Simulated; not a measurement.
**Hg3Se2S: relaxing cell and atoms**

Aim: for Hg3Se2S, 3 runs in a chain (relaxing cell and atoms).

Computed with an electronic-structure code (DFT r2SCAN+rVV10, scalar-relativistic, plane waves, PAW, unless a step's input says otherwise).

## (1) The structure to begin with

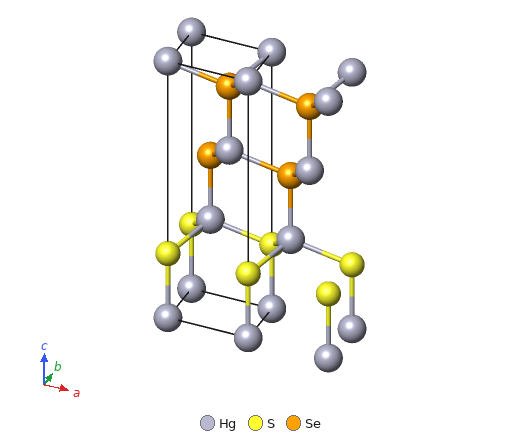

The starting structure, seen slightly off an axis (mercury light grey, sulfur yellow, selenium orange). 2×1×1 cells are drawn. Atoms on the faces are drawn again on the opposite ones.

Structure file:

```cif
data_structure
_symmetry_space_group_name_H-M 'P 1'
_symmetry_Int_Tables_number 1
_cell_length_a 4.2639
_cell_length_b 4.2639
_cell_length_c 10.4443
_cell_angle_alpha 90.000
_cell_angle_beta 90.000
_cell_angle_gamma 120.000
_cell_volume 164.44
loop_
_atom_site_label
_atom_site_type_symbol
_atom_site_fract_x
_atom_site_fract_y
_atom_site_fract_z
_atom_site_occupancy
Hg1 Hg 0.00000 0.00000 0.00000 1
Hg2 Hg 0.33333 0.66667 0.33333 1
Hg3 Hg 0.66667 0.33333 0.66667 1
S1 S 0.00000 0.00000 0.25000 1
Se1 Se 0.33333 0.66667 0.58333 1
Se2 Se 0.66667 0.33333 0.91667 1
```

## (2) Relaxing cell and atoms: Hg3Se2S, no spin

input.yaml

```yaml
crystal:
  lattice:
    - [4.2638538906, 0.0, 0.0]
    - [-2.1319269453, 3.6926057872, 0.0]
    - [0.0, 0.0, 10.4442663696]
  atoms:
    - { symbol: Hg, position: [0.0, 0.0, 0.0] }
    - { symbol: Hg, position: [0.3333333333, 0.6666666667, 0.3333333333] }
    - { symbol: Hg, position: [0.6666666667, 0.3333333333, 0.6666666667] }
    - { symbol: S, position: [0.0, 0.0, 0.25] }
    - { symbol: Se, position: [0.3333333333, 0.6666666667, 0.5833333333] }
    - { symbol: Se, position: [0.6666666667, 0.3333333333, 0.9166666667] }
scf:
  occupations: { method: gaussian, width: 0.03 }
output:
  forces: true
  stress: true
  eigenvalues: true
kpoints:
  mp_grid: { grid: [9, 9, 4] }
hamiltonian:
  xc: r2scan
  dispersion: rvv10
relax:
  f_tol: 0.005
  max_steps: 60
  cell: { stress_tol: 0.03 }
```

Run with:

```console
$ dft run input.yaml --threads 8 --pin off --max-ram 16384MiB --backend cpu --events-out ev --progress --plain --runs-dir out
```

Standard output:

```text
Warning: RAYON_NUM_THREADS=8 ignored (pool sized by the plan → 8); use --threads N
Engine: dft, x86_64-unknown-linux-gnu
Pseudopotentials: kind: paw
Pseudopotential: Hg, paw, valence charge 20, recommended cutoff 500 eV (meta_gga), Hg.paw
Pseudopotential: S, paw, valence charge 6, recommended cutoff 500 eV (meta_gga), S.paw
Pseudopotential: Se, paw, valence charge 16, recommended cutoff 500 eV (meta_gga), Se.paw
Functional definition: r2SCAN+rVV10
  parameter k0 = 0.174
  parameter k1 = 0.065
  parameter a1 = 4.9479
  exchange = r2scan_x(k0 = k0, k1 = k1, a1 = a1)
  correlation = r2scan_c + rvv10(11.95, 0.0093)
Crystal: 6 atoms, lattice volume = 164.442 Å³
Basis set: ecut = 500 eV, 4209 PW (Γ), exchange–correlation on 144×144×360 points (64 copies of the dense FFT grid, shifted against one another)
Bands: 59, of which v1, the nominal top of the filled ones, is band 49 counted from 1 (48 counted from 0)
Symmetry: 6 space group operations
Space group: P3m1 (ITA 156), of the structure as read, at distance tolerance 5.5e-5 Å
k-points: 43 of 324 (time reversal used)
Non-local potential: Hg, projectors of the file, l = 0: 3, l = 1: 2, l = 2: 2, l = 3: 1
Non-local potential: S, projectors of the file, l = 0: 2, l = 1: 2, l = 2: 2
Non-local potential: Se, projectors of the file, l = 0: 2, l = 1: 2, l = 2: 3, l = 3: 1
PAW form: soft (Blöchl's): semilocal exchange-correlation on the pseudo side does not see the compensation charge
rVV10 density: all electrons in the spheres
PAW frozen core: Hg, regenerated for the run's functional (the file was generated under x = pbe(κ = 0.804, μ = 0.2195149727645171), c = pbe(β = 0.06672455060314922))
PAW frozen core: S, regenerated for the run's functional (the file was generated under x = pbe(κ = 0.804, μ = 0.2195149727645171), c = pbe(β = 0.06672455060314922))
PAW frozen core: Se, regenerated for the run's functional (the file was generated under x = pbe(κ = 0.804, μ = 0.2195149727645171), c = pbe(β = 0.06672455060314922))
PAW one-centre angular grid: Hg, 590 points (default); XC on 160 Gauss nodes
PAW one-centre angular grid: S, 302 points (default); XC on 160 Gauss nodes
PAW one-centre angular grid: Se, 590 points (default); XC on 160 Gauss nodes
Initial density: superposition of atomic densities (neutral atoms: chi_scale 0, normalization atom), corrected by the library's trained network
Initial wavefunctions: pseudopotential atomic-orbital guess
Functional: x = r2scan, c = r2scan + rvv10(b = 11.95, C = 0.0093); τ floored in thin density (d = 2e-4 eV/Å³)
SCF iter   1: F=—  HF=-53333.972461 eV  |F-HF|=—  |Δ(HF+E_count)|=         —  Δρ=6.58e-3  dr2=4.79e-2  dr2_τ=6.98e-2  ethr=1.77e-3  ⟨swp⟩=6.2  Hψ=9041  notcnv=0  defer=7
preconditioner: auto → Resta (q_TF=auto, 2.503 Å⁻¹)  ε∞=4.5  [insulator: Δε(μ)=0.508 eV  Ē_g=11.381 eV  σ=0.030 eV  W_gap=0.55  n_scr=50 (ndim 8)  ℏωp=21.3 eV  f_vac=0.177  D(μ)=0.28/eV (n_scr^D=0)  ε∞_Penn≈4.5]
SCF iter   2: F=—  HF=-53333.998751 eV  |F-HF|=—  |Δ(HF+E_count)|=   2.63e-2  Δρ=3.19e-3  dr2=6.71e-3  dr2_τ=2.25e-3  ethr=4.88e-5  ⟨swp⟩=2.3  Hψ=4254  notcnv=0  defer=203
SCF iter   3: F=—  HF=-53334.001070 eV  |F-HF|=—  |Δ(HF+E_count)|=   2.32e-3  Δρ=1.08e-3  dr2=9.94e-4  dr2_τ=8.29e-5  ethr=6.84e-6  ⟨swp⟩=2.1  Hψ=3309  notcnv=0  defer=203
SCF iter   4: F=—  HF=-53334.001489 eV  |F-HF|=—  |Δ(HF+E_count)|=   4.19e-4  Δρ=1.99e-4  dr2=9.50e-5  dr2_τ=1.36e-5  ethr=1.01e-6  ⟨swp⟩=2.0  Hψ=3926  notcnv=0  defer=203
SCF iter   5: F=—  HF=-53334.001650 eV  |F-HF|=—  |Δ(HF+E_count)|=   1.61e-4  Δρ=8.89e-5  dr2=2.18e-5  dr2_τ=5.18e-7  ethr=9.69e-8  ⟨swp⟩=2.0  Hψ=3926  notcnv=0  defer=203
SCF iter   6: F=—  HF=-53334.001655 eV  |F-HF|=—  |Δ(HF+E_count)|=   4.49e-6  Δρ=3.05e-5  dr2=2.41e-6  dr2_τ=8.69e-8  ethr=2.22e-8  ⟨swp⟩=2.0  Hψ=3926  notcnv=0  defer=203
SCF iter   7: F=—  HF=-53334.001655 eV  |F-HF|=—  |Δ(HF+E_count)|=   5.01e-7  Δρ=7.28e-6  dr2=1.35e-7  dr2_τ=1.22e-8  ethr=2.46e-9  ⟨swp⟩=2.3  Hψ=3702  notcnv=0  defer=203
SCF iter   8: F=-53334.001655 eV  HF=-53334.001655 eV  |F-HF|=4.53e-9  |Δ(HF+E_count)|=   1.03e-8  Δρ=2.36e-6  dr2=1.39e-8  dr2_τ=1.40e-9  ethr=1.02e-10  ⟨swp⟩=9.3  Hψ=10588  notcnv=0
SCF 1 converged in 8 iterations: F = -53334.001655 eV  dr2 = 1.39e-8
relax step   1: F+E_penalty+E_count = -53334.00165527 eV  Δ(F+E_penalty+E_count) = +0.000e0 eV  max|allowed force component| = 4.736e-1 eV/Å  Δτ_max = 0.0000 Å  P = +1.096 GPa  Ω = 164.442 Å³  (8 SCF iters, dr2 threshold 1.00e-7 eV, accepted)
[... 16 lines left out ...]
relax step   2: F+E_penalty+E_count = -53334.04310232 eV  Δ(F+E_penalty+E_count) = -4.145e-2 eV  max|allowed force component| = 2.478e-1 eV/Å  Δτ_max = 0.1318 Å  P = -0.634 GPa  Ω = 168.944 Å³  energy of the carried Pulay correction = -1.064e-3 eV  (8 SCF iters, dr2 threshold 6.00e-7 eV, accepted)
[... 13 lines left out ...]
relax step   3: F+E_penalty+E_count = -53334.05878201 eV  Δ(F+E_penalty+E_count) = -1.568e-2 eV  max|allowed force component| = 2.875e-2 eV/Å  Δτ_max = 0.0369 Å  P = -0.080 GPa  Ω = 167.236 Å³  energy of the carried Pulay correction = -6.637e-4 eV  (7 SCF iters, dr2 threshold 6.00e-7 eV, accepted)
[... 11 lines left out ...]
relax step   4: F+E_penalty+E_count = -53334.05905377 eV  Δ(F+E_penalty+E_count) = -2.718e-4 eV  max|allowed force component| = 8.618e-3 eV/Å  Δτ_max = 0.0036 Å  P = -0.005 GPa  Ω = 167.011 Å³  energy of the carried Pulay correction = -6.106e-4 eV  (6 SCF iters, dr2 threshold 5.17e-8 eV, accepted)
[... 11 lines left out ...]
relax step   5: F+E_penalty+E_count = -53334.05908205 eV  Δ(F+E_penalty+E_count) = -2.829e-5 eV  max|allowed force component| = 2.673e-3 eV/Å  Δτ_max = 0.0011 Å  P = +0.001 GPa  Ω = 166.995 Å³  energy of the carried Pulay correction = -6.069e-4 eV  (6 SCF iters, dr2 threshold 4.64e-9 eV, accepted)
[... 10 lines left out ...]
relax step   6: F+E_penalty+E_count = -53334.05970867 eV  Δ(F+E_penalty+E_count) = -6.266e-4 eV  max|allowed force component| = 2.676e-3 eV/Å  Δτ_max = 0.0000 Å  P = +0.003 GPa  Ω = 166.995 Å³  stress off target by 8.77e-3 GPa  SCF on the basis re-selected at this cell (its energy is not comparable with the rows above)  (5 SCF iters)
basis re-selected at this cell: Δ(F+E_penalty+E_count) = -6.266e-4 eV, ΔP = +0.003 GPa vs the last step (what re-selecting the basis moved, of the pressure what is left beyond the Pulay correction that the steps carried, after the strain that the cell walked since its last selection, with what the two solves' SCF thresholds leave and, on support functions, any second-order correction that the steps lacked; it is no measure of the basis error at this ecutwfc). This SCF's stress stands 8.77e-3 GPa from its target on what of the cell is left free (relax.cell.stress_tol is 3.00e-2 GPa) and its largest allowed force component is 2.68e-3 eV/Å (relax.f_tol is 5.00e-3 eV/Å): within both
SCF converged after 5 iterations
Free energy (F): -53334.059709 eV
Harris-Foulkes:  -53334.059709 eV  (|F-HF|=4.37e-11)
Internal energy: -53334.059599 eV  (E = F + TS)
E sigma→0 (E₀):  -53334.059654 eV
Entropy (-TS):   -0.000109 eV (-0.018 meV/atom)
Fermi energy:    8.017166 eV
--- Per-component energies (eV) ---
  E_band       = -2367.092785
  E_kinetic    = 2149.706775
  E_local      = -15526.925782  (includes V_loc(G=0)·N_el)
  E_nonlocal   = -936.940677
  E_hartree    = 7005.590919
  E_xc         = -896.477305
  E_vxc        = -1168.458307  (∫ρ·V_xc dr)
  E_paw        = -34373.721046  (= ΣΔE_a)
  E_vpaw       = -970.530308  (= ΣTr[D̂ρ^β])
  E_aug_tail   = 0.000613  (compensation charges beyond the density's cutoff)
  E_vtau       = 74.872925  (kinetic-family band-sum trace: ∫τ·v_τ [+ j·A + Jᵃ·Aᵃ] dr)
  E_ewald      = -10751.207007
  E_core_change = -4.086090  (= ΣΔE_core)
  E_smearing   = -0.000109  (= −TS)
  E_closure    = -0.000000  (closes the sum)
  Σ components = -53334.059709   (vs F -53334.059709, Δ=0.00e0)
--- Forces (eV/Å), atoms counted from 1 ---
  atom   1  Hg    -0.00000000    -0.00000000     0.00185711
  atom   2  Hg    -0.00000000    -0.00000000     0.00267598
  atom   3  Hg     0.00000000    -0.00000000     0.00210073
  atom   4  S      0.00000000     0.00000000    -0.00204689
  atom   5  Se     0.00000000     0.00000000    -0.00256963
  atom   6  Se    -0.00000000     0.00000000    -0.00201925
  max |Σ_I F_I| component: 1.97e-6 eV/Å
--- Stress (GPa, compression-positive) ---
        0.008770       0.000000       0.000000
        0.000000       0.008770      -0.000000
        0.000000      -0.000000      -0.007827
  P = ⅓ Tr σ = 0.0032 GPa (0.032 kbar)
--- Band table (eV; the first three rows and the last of 43) ---
  k-point 0: bands = ["-108.6603", "-108.6168", "-108.6120", "-56.5250", "-56.5210", "-56.5210", "-56.4782", "-56.4782", "-56.4746", "-56.4744", "-56.4684", "-56.4684", "-40.1630", "-40.1581", "-40.1581", "-40.1498", "-40.1498", "-40.1267", "-40.1228", "-40.1228", "-40.1158", "-40.1158", "-5.7454", "-5.3891", "-5.3761", "0.6853", "0.6853", "0.7089", "0.8552", "0.8552", "0.9153", "0.9153", "1.1281", "1.1505", "1.4935", "1.4935", "1.5285", "1.5285", "1.5363", "1.5363", "3.7972", "3.9182", "7.0121", "7.0121", "7.3974", "7.3996", "7.3996", "7.9056", "8.0168", "8.0168", "9.3772", "9.6756", "14.0481", "14.0818", "14.0818", "14.1150", "14.4086", "14.7096", "14.7096"]
[... 3 lines left out ...]
--- Relaxed structure (5 steps of the walk, 5 accepted, 1 SCFs on fresh bases) ---
  F+E_penalty+E_count = -53334.05970867 eV   max|allowed force component| = 2.676e-3 eV/Å   (the final SCF, on the basis selected at the relaxed cell)
  cell:  # Å, volume = 166.9950 Å³
    - [4.2826307670755615, 0.0, 7.483853960939195e-18]
    - [-2.1413153835377807, 3.7088670393162735, -3.7419269804695936e-18]
    - [1.8331623513753345e-17, 3.9163011677839766e-33, 10.513605482992443]
  atoms:
    - { symbol: Hg, position: [4.284052122155885e-18, 4.050813101438111e-33, 0.009451922269711106] }
    - { symbol: Hg, position: [0.3333333333333333, 0.6666666666666666, 0.3240218288196287] }
    - { symbol: Hg, position: [0.6666666666666666, 0.3333333333333333, 0.6674227587075314] }
    - { symbol: S, position: [9.187714938017468e-19, -2.2079539222430902e-33, 0.252027089422682] }
    - { symbol: Se, position: [0.3333333333333333, 0.6666666666666666, 0.5776593145828939] }
    - { symbol: Se, position: [0.6666666666666666, 0.3333333333333333, 0.9194170861975528] }
```

It took 55 s on 8 threads of Intel Xeon 6975P-C (Granite Rapids), shared host; peak memory 1.5 GiB.

The steps of the relaxation:

| step | energy from step 1 (eV/cell) | largest force component (eV/Å) | pressure (GPa) | volume (Å³) |
| --- | --- | --- | --- | --- |
| 1 | 0.0000 | 0.4736 | 1.10 | 164.44 |
| 2 | -0.0414 | 0.2478 | -0.63 | 168.94 |
| 3 | -0.0571 | 0.0288 | -0.08 | 167.24 |
| 4 | -0.0574 | 0.0086 | 0.00 | 167.01 |
| 5 | -0.0574 | 0.0027 | 0.00 | 167.00 |
| 6 | -0.0581 | 0.0027 | 0.00 | 167.00 |

Step 1 is the start. Step 6 repeats the geometry before it on a plane-wave basis chosen anew for that cell, so its energy need not be comparable with the rows above.

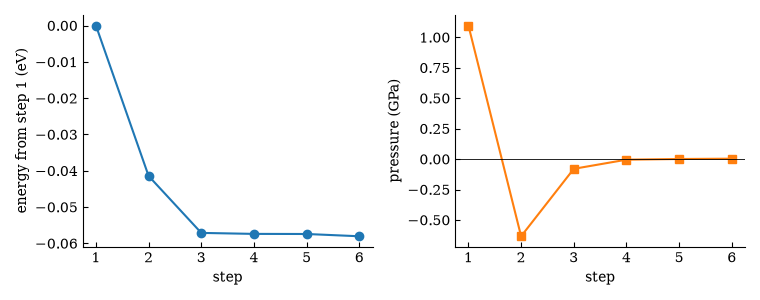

Energy and pressure along the relaxation.

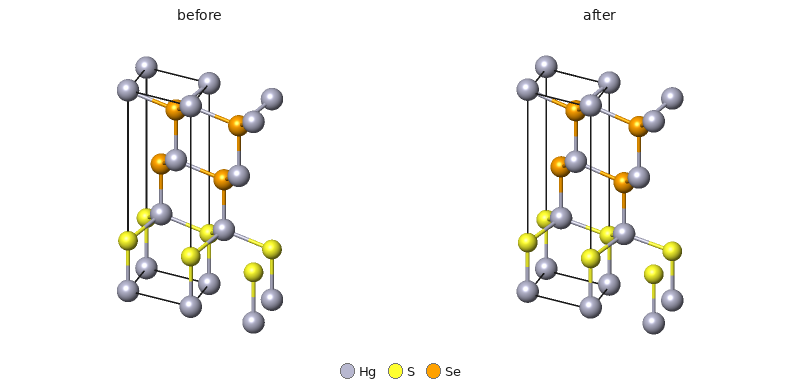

The structure before (left) and after (right) the relaxation, drawn at the same scale.

|  | before | after | change |
| --- | --- | --- | --- |
| a (Å) | 4.264 | 4.283 | +0.4 % |
| b (Å) | 4.264 | 4.283 | +0.4 % |
| c (Å) | 10.444 | 10.514 | +0.7 % |
| volume (Å³/atom) | 27.41 | 27.83 | +1.6 % |
| shortest distance (Å) | 2.611 | 2.550 | -2.3 % |
| space group (0.01 Å) | P3m1 | P3m1 | same |

The run keeps the 6 symmetry operations of the start, so it could not have lowered the symmetry.

(Part 1 of 3 ends here.)
